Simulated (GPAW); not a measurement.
# STM contrast on a 9-layer slab of Sr(110)

What would a tunnelling microscope show on a 9-layer slab of Sr(110)?

Main program and level: GPAW 26.7.0; GPAW, PAW setups; slab in vacuum, relaxation, in the first sound run; inputs show where later runs differ.

## Step 1: The starting structure

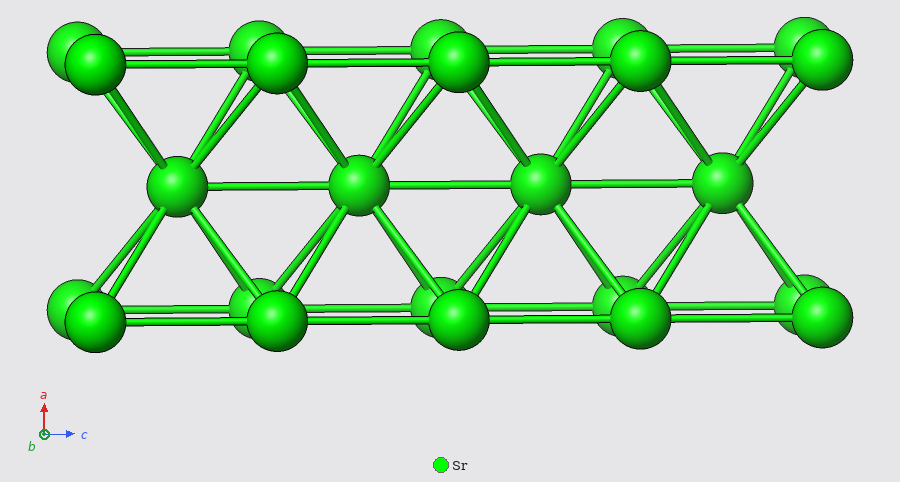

Start, viewed from the side, with the c axis across the page; strontium green. Some periodic images of atoms are drawn too.

The cell holds 9 atoms: 9 Sr. Cell: a = 6.080 Å, b = 4.299 Å, c = 31.197 Å, α = 90.0°, β = 90.0°, γ = 90.0°. Vacuum lies along c.

As a file:

```
Sr
1.0
     6.08000    0.00000    0.00000
     0.00000    4.29921    0.00000
     0.00000    0.00000   31.19684
Sr
9
Direct
  0.00000 0.00000 0.22438
  0.50000 0.50000 0.29329
  0.00000 0.00000 0.36219
  0.50000 0.50000 0.43110
  0.00000 0.00000 0.50000
  0.50000 0.50000 0.56890
  0.00000 0.00000 0.63781
  0.50000 0.50000 0.70671
  0.00000 0.00000 0.77562
```

## Step 2: Relaxation

The atoms are relaxed first, since the surface dipole, and with it the work function, follows the positions of the outer layers. The lowest 4 atoms are held at bulk positions and keep their forces.

Input file run.py:

```python
import json
import numpy as np
from ase import Atoms
from ase.constraints import FixAtoms
from ase.optimize import BFGS
from gpaw import GPAW, PW

slab = Atoms(
    ['Sr', 'Sr', 'Sr', 'Sr', 'Sr', 'Sr', 'Sr', 'Sr', 'Sr'],
    positions=[
        [0.00000, 0.00000, 7.00000],
        [3.04000, 2.14960, 9.14960],
        [0.00000, 0.00000, 11.29921],
        [3.04000, 2.14960, 13.44881],
        [0.00000, 0.00000, 15.59842],
        [3.04000, 2.14960, 17.74802],
        [0.00000, 0.00000, 19.89763],
        [3.04000, 2.14960, 22.04723],
        [0.00000, 0.00000, 24.19684]],
    cell=[[6.08, 0.0, 0.0], [0.0, 4.29921, 0.0], [0.0, 0.0, 31.19684]],
    pbc=[True, True, False])

slab.calc = GPAW(mode=PW(400), xc='PBE', kpts={'size': (5, 7, 1), 'gamma': True},
                 occupations={'name': 'fermi-dirac', 'width': 0.1}, nbands='160%',
                 convergence={'density': 1e-05}, maxiter=200,
                 poissonsolver={'dipolelayer': 'xy'},
                 symmetry={'tolerance': 1e-3, 'extra_ids': [1, 1, 1, 1, 0, 0, 0, 0, 0]}, txt='slab.txt')
result = {}
slab.set_constraint(FixAtoms([0, 1, 2, 3]))
path = []
opt = BFGS(slab, maxstep=0.2)
opt.attach(lambda: path.append((slab.get_potential_energy(), slab.positions.tolist(), slab.get_forces().tolist())))
result['relaxed'] = bool(opt.run(fmax=0.03, steps=40))
result['path'] = path
energy = slab.get_potential_energy()
fermi = slab.calc.get_fermi_level()
v = slab.calc.get_electrostatic_potential().mean((0, 1)) - fermi
n = slab.calc.get_pseudo_density().mean((0, 1))
L = slab.cell[2, 2]
z = np.arange(len(v)) * L / len(v)
low, high = slab.positions[:, 2].min(), slab.positions[:, 2].max()
below, above = np.interp([low - 4.8, high + 4.8], z, v)
slopes = [np.interp(x, z, np.gradient(v, z)) for x in (low - 4.8, high + 4.8)]
eps = np.array([[slab.calc.get_eigenvalues(k, s) for k in range(len(slab.calc.get_ibz_k_points()))]
                for s in range(slab.calc.get_number_of_spins())]) - fermi
top, bottom = eps[eps < 0].max(), eps[eps > 0].min()
dipole = slab.get_dipole_moment()[2]
print(f'energy {energy:.4f} eV, Fermi level {fermi:.4f} eV, dipole {dipole:.5f} e A')
print(f'potential 4.8 A off the faces, from the Fermi level: lower {below:.4f} eV, upper {above:.4f} eV')
print(f'slope of the potential there: lower {slopes[0]:.5f}, upper {slopes[1]:.5f} eV/A')
print(f'nearest levels on the mesh: {top:.4f} and {bottom:.4f} eV')
print('magnetic moment', round(slab.get_magnetic_moment(), 3))
result.update(energy=energy, fermi=fermi, dipole=dipole, below=below, above=above, slopes=slopes, edges=[top, bottom],
              z=z.tolist(), v=v.tolist(), n=n.tolist(), positions=slab.positions.tolist(),
              forces=slab.get_forces(apply_constraint=False).tolist(), moments=slab.get_magnetic_moments().tolist())
json.dump(result, open('result.json', 'w'))
```

On the command line:

```bash
> OMP_NUM_THREADS=1 OPENBLAS_NUM_THREADS=1 python run.py
```

Log:

```text
Step          Energy          fmax
BFGS:    0      -13.888133        0.062771
BFGS:    1      -13.888245        0.061472
BFGS:    2      -13.890671        0.031099
BFGS:    3      -13.890866        0.022262
energy -13.6912 eV, Fermi level 1.2128 eV, dipole -0.00024 e A
potential 4.8 A off the faces, from the Fermi level: lower 2.5949 eV, upper 2.5965 eV
slope of the potential there: lower -0.00679, upper 0.00679 eV/A
nearest levels on the mesh: -0.0027 and 0.0056 eV
magnetic moment 0.0
```

The job ended after 18 min (1 thread of Intel Xeon Platinum 8375C at 2.90GHz (Ice Lake), shared host; peak memory 0.57 GiB).

Step by step:

| step | energy less that of the first step (eV) | largest force (eV/Å) |
| --- | --- | --- |
| 1 | 0.0000 | 0.0628 |
| 2 | -0.0001 | 0.0615 |
| 3 | -0.0026 | 0.0311 |
| 4 | -0.0028 | 0.0223 |

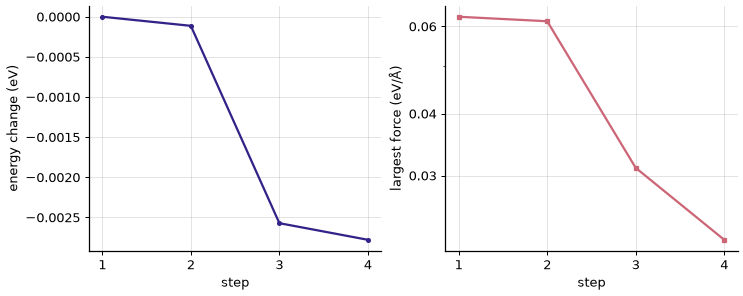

Energy and largest force along the relaxation.

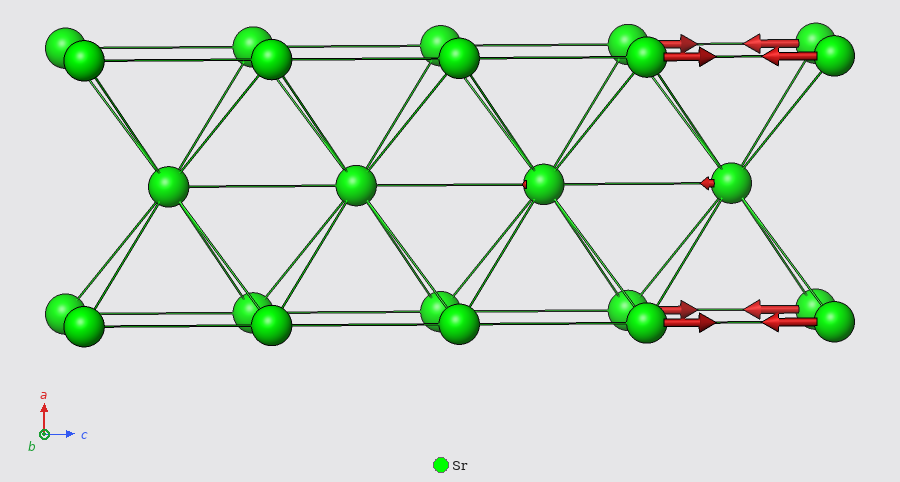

Displacements in the relaxation, exaggerated; the longest in the cell stands for 0.04 Å. Some periodic images of atoms are drawn too.

The atoms that moved most (Å):

| atom | dx | dy | dz | length |
| --- | --- | --- | --- | --- |
| Sr9 | 0.000 | 0.000 | -0.044 | 0.044 |
| Sr7 | 0.000 | 0.000 | 0.041 | 0.041 |
| Sr8 | 0.000 | 0.000 | -0.011 | 0.011 |

Final coordinates:

```cif
data_structure
_symmetry_space_group_name_H-M 'P 1'
_symmetry_Int_Tables_number 1
_cell_length_a 6.0800
_cell_length_b 4.2992
_cell_length_c 31.1968
_cell_angle_alpha 90.000
_cell_angle_beta 90.000
_cell_angle_gamma 90.000
_cell_volume 815.46
loop_
_atom_site_label
_atom_site_type_symbol
_atom_site_fract_x
_atom_site_fract_y
_atom_site_fract_z
_atom_site_occupancy
Sr1 Sr 0.00000 0.00000 0.22438 1
Sr2 Sr 0.50000 0.50000 0.29329 1
Sr3 Sr 0.00000 0.00000 0.36219 1
Sr4 Sr 0.50000 0.50000 0.43110 1
Sr5 Sr 0.00000 0.00000 0.50000 1
Sr6 Sr 0.50000 0.50000 0.56878 1
Sr7 Sr 0.00000 0.00000 0.63913 1
Sr8 Sr 0.50000 0.50000 0.70635 1
Sr9 Sr 0.00000 0.00000 0.77421 1
```

Numbers from this step:

- dipole along the normal: -2.39e-4 e·Å
- levels nearest the Fermi level on the mesh: -0.002739, 0.005588 eV from the Fermi level
- upper work function: 2.597 eV
- lower work function: 2.595 eV

The electrostatic potential energy of an electron (without an applied field's), less the Fermi level, planar mean oscillates, so the rows of the table below give means over windows of 2.17 Å about each position, cut where the curve ends. Its maxima inside the range that stand out by 2 % of the span (Å: eV): 8.1: -0.956, 10.2: -0.824, 12.3: -0.847, 14.5: -0.836, 16.7: -0.865, 18.8: -0.679, 21.0: -1.00, 23.1: -1.05. Its minima: 7.0: -7.07, 9.1: -6.72, 11.3: -6.83, 13.4: -6.84, 15.6: -6.85, 17.8: -6.83, 19.9: -6.85, 22.0: -6.75, 24.2: -7.10.

Table of electrostatic potential energy of an electron (without an applied field's), less the Fermi level, planar mean by z; means over each step:

| z (Å) | electrostatic potential energy of an electron (without an applied field's), less the Fermi level, planar mean (eV) |
| --- | --- |
| 1.08 | 2.60 |
| 3.25 | 2.56 |
| 5.42 | 1.04 |
| 7.59 | -3.58 |
| 9.77 | -3.39 |
| 11.93 | -3.43 |
| 14.11 | -3.43 |
| 16.27 | -3.45 |
| 18.45 | -3.30 |
| 20.62 | -3.57 |
| 22.79 | -3.61 |
| 24.95 | -1.88 |
| 27.12 | 2.44 |
| 29.30 | 2.60 |

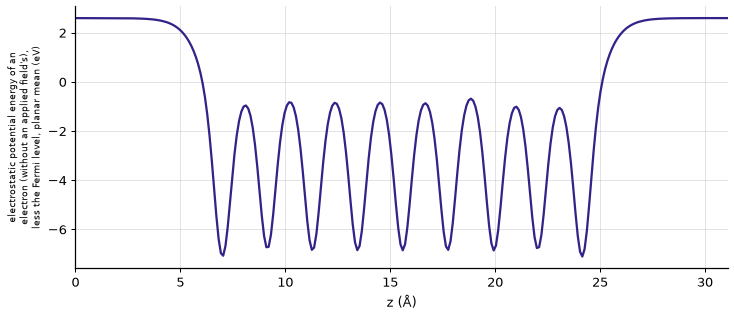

Electrostatic potential energy of an electron (without an applied field's), less the Fermi level, planar mean against z.

The pseudo valence density, planar mean oscillates, so the rows of the table below give means over windows of 2.17 Å about each position, cut where the curve ends. Its maxima inside the range that stand out by 2 % of the span (Å: e/Å³): 6.9: 0.299, 9.1: 0.309, 11.3: 0.309, 13.4: 0.310, 15.6: 0.310, 17.8: 0.309, 19.9: 0.310, 22.1: 0.309, 24.0: 0.294. Its minima: 8.0: 0.0761, 10.2: 0.0753, 12.3: 0.0751, 14.5: 0.0749, 16.7: 0.0752, 18.8: 0.0708, 21.0: 0.0803, 23.2: 0.0808.

Pseudo valence density, planar mean against z; means over each step:

| z (Å) | pseudo valence density, planar mean (e/Å³) |
| --- | --- |
| 1.08 | 1.6e-5 |
| 3.25 | 7.1e-4 |
| 5.42 | 0.0330 |
| 7.59 | 0.175 |
| 9.77 | 0.179 |
| 11.93 | 0.178 |
| 14.11 | 0.178 |
| 16.27 | 0.179 |
| 18.45 | 0.174 |
| 20.62 | 0.183 |
| 22.79 | 0.182 |
| 24.95 | 0.122 |
| 27.12 | 0.00239 |
| 29.30 | 6.4e-5 |

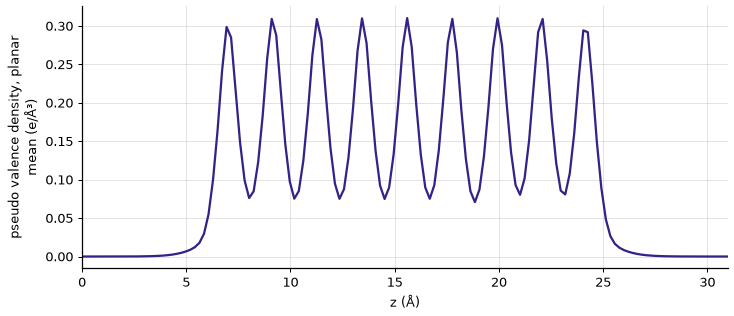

Pseudo valence density, planar mean, plotted against z.

The relaxation lowered the energy of the cell by 0.00278 eV (energies extrapolated to zero smearing; the optimiser's log prints free energies). The largest force left on a free atom is 0.022 eV/Å.

## Step 3: Plane waves, PBE

With the geometry fixed, the planar mean of the potential gives the vacuum level on each side.

This step: GPAW, PAW setups; slab in vacuum (GPAW 26.7.0).

run.py: that of step 2 with these lines changed.

```diff
@@ -3,4 +3,3 @@
 from ase import Atoms
-from ase.constraints import FixAtoms
-from ase.optimize import BFGS
+from ase.dft.stm import STM
 from gpaw import GPAW, PW
@@ -14,7 +13,7 @@
         [3.04000, 2.14960, 13.44881],
-        [0.00000, 0.00000, 15.59842],
-        [3.04000, 2.14960, 17.74802],
-        [0.00000, 0.00000, 19.89763],
-        [3.04000, 2.14960, 22.04723],
-        [0.00000, 0.00000, 24.19684]],
+        [0.00000, 0.00000, 15.59855],
+        [3.04000, 2.14960, 17.74406],
+        [-0.00000, 0.00000, 19.93890],
+        [3.04000, 2.14960, 22.03576],
+        [0.00000, -0.00000, 24.15301]],
     cell=[[6.08, 0.0, 0.0], [0.0, 4.29921, 0.0], [0.0, 0.0, 31.19684]],
@@ -26,10 +25,4 @@
                  poissonsolver={'dipolelayer': 'xy'},
-                 symmetry={'tolerance': 1e-3, 'extra_ids': [1, 1, 1, 1, 0, 0, 0, 0, 0]}, txt='slab.txt')
+                 symmetry={'tolerance': 1e-3}, txt='slab.txt')
 result = {}
-slab.set_constraint(FixAtoms([0, 1, 2, 3]))
-path = []
-opt = BFGS(slab, maxstep=0.2)
-opt.attach(lambda: path.append((slab.get_potential_energy(), slab.positions.tolist(), slab.get_forces().tolist())))
-result['relaxed'] = bool(opt.run(fmax=0.03, steps=40))
-result['path'] = path
 energy = slab.get_potential_energy()
@@ -55,2 +48,16 @@
               forces=slab.get_forces(apply_constraint=False).tolist(), moments=slab.get_magnetic_moments().tolist())
+
+# Images need the states of the whole zone, up to time reversal
+slab.calc = slab.calc.fixed_density(symmetry={'point_group': False}, txt='states.txt', nbands='250%',
+                                    convergence={'bands': 'CBM+1.3'})
+stm = STM(slab)
+result['stm'] = []
+for bias in [-1.0, 1.0]:
+    height = high + 3.0
+    current = stm.get_averaged_current(bias, height)
+    x, y, h = stm.scan(bias, current)
+    i, f = divmod(height / L * stm.ldos.shape[2], 1)
+    I = abs((1 - f) * stm.ldos[:, :, int(i)] + f * stm.ldos[:, :, int(i) + 1])
+    print(f'bias {bias} V: mean current at 3.0 A {current:.4e}, corrugation {np.ptp(h):.4f} A')
+    result['stm'].append(dict(bias=bias, current=current, h=(h - high).tolist(), I=I.tolist()))
 json.dump(result, open('result.json', 'w'))
```

Log:

```text
energy -13.6912 eV, Fermi level 1.2128 eV, dipole -0.00029 e A
potential 4.8 A off the faces, from the Fermi level: lower 2.5947 eV, upper 2.5968 eV
slope of the potential there: lower -0.00679, upper 0.00679 eV/A
nearest levels on the mesh: -0.0027 and 0.0056 eV
magnetic moment 0.0
bias -1.0 V: mean current at 3.0 A 4.4567e-04, corrugation 0.8054 A
bias 1.0 V: mean current at 3.0 A 1.8079e-03, corrugation 0.9006 A
```

Elapsed: 11 min, on 1 thread; peak memory 1.2 GiB.

This step gave:

```
dipole along the normal                    : -2.93e-4 e·Å
levels nearest the Fermi level on the mesh : -0.002737, 0.005609 eV from the Fermi level
corrugation -1                             : 0.8054 Å
corrugation 1                              : 0.9006 Å
```

The electrostatic potential energy of an electron (without an applied field's), less the Fermi level, planar mean oscillates, so the rows of the table below give means over windows of 2.17 Å about each position, cut where the curve ends. Its maxima inside the range that stand out by 2 % of the span (Å: eV): 8.1: -0.956, 10.2: -0.824, 12.3: -0.847, 14.5: -0.836, 16.7: -0.865, 18.8: -0.679, 21.0: -1.00, 23.1: -1.05. Its minima: 7.0: -7.07, 9.1: -6.72, 11.3: -6.83, 13.4: -6.84, 15.6: -6.85, 17.8: -6.83, 19.9: -6.85, 22.0: -6.75, 24.2: -7.10.

Electrostatic potential energy of an electron (without an applied field's), less the Fermi level, planar mean against z; means over each step:

(Unchanged from step 2.)

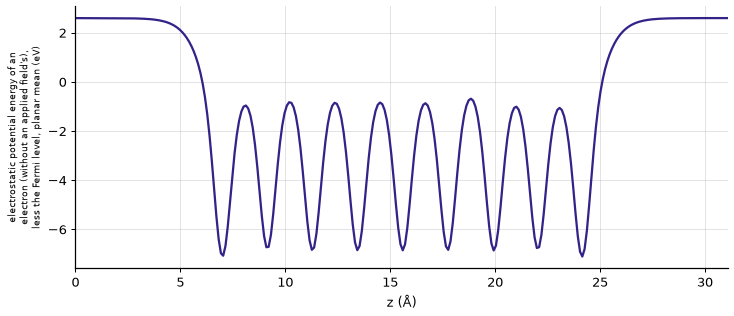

Electrostatic potential energy of an electron (without an applied field's), less the Fermi level, planar mean, plotted against z.

The pseudo valence density, planar mean oscillates, so the rows of the table below give means over windows of 2.17 Å about each position, cut where the curve ends. Its maxima inside the range that stand out by 2 % of the span (Å: e/Å³): 6.9: 0.299, 9.1: 0.309, 11.3: 0.309, 13.4: 0.310, 15.6: 0.310, 17.8: 0.309, 19.9: 0.310, 22.1: 0.309, 24.0: 0.294. Its minima: 8.0: 0.0761, 10.2: 0.0753, 12.3: 0.0751, 14.5: 0.0749, 16.7: 0.0752, 18.8: 0.0708, 21.0: 0.0803, 23.2: 0.0808.

The pseudo valence density, planar mean by z; means over each step:

(Unchanged from step 2.)

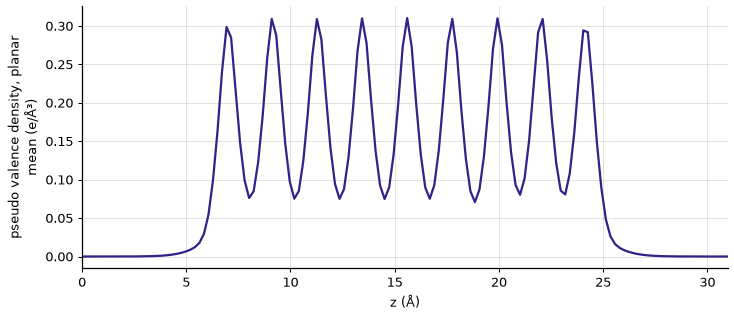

Pseudo valence density, planar mean, plotted against z.

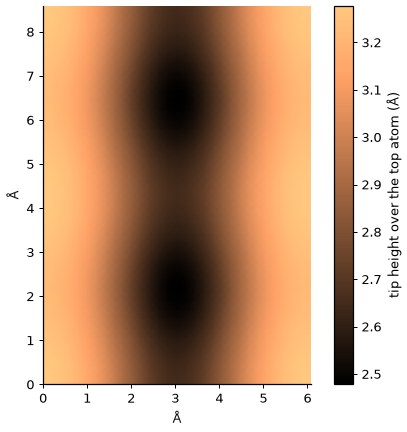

Tip height over the top atom over a1 and a2. Sample bias -1 V, constant current at the mean current 3.0 Å over the top atom. The cell is repeated, with its origin at the lower left corner.

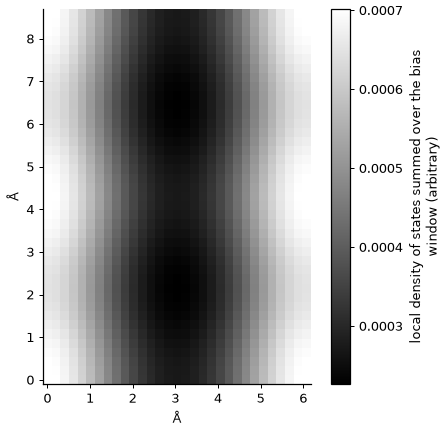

Local density of states summed over the bias window over a1 and a2. Sample bias -1 V, constant height 3.0 Å over the top atom. The cell is repeated, with its origin at the lower left corner.

[end of part 1 of 2]

[Logs are printed without paths, hosts, clocks, repeated set-up lines and the standing remarks that a program may print on its own settings, such as how far it seeks lower states.]

[Hosts, paths, dates, database ids (printed as entryN), source tags and the programs' standing remarks are cut or masked in the printed files.]
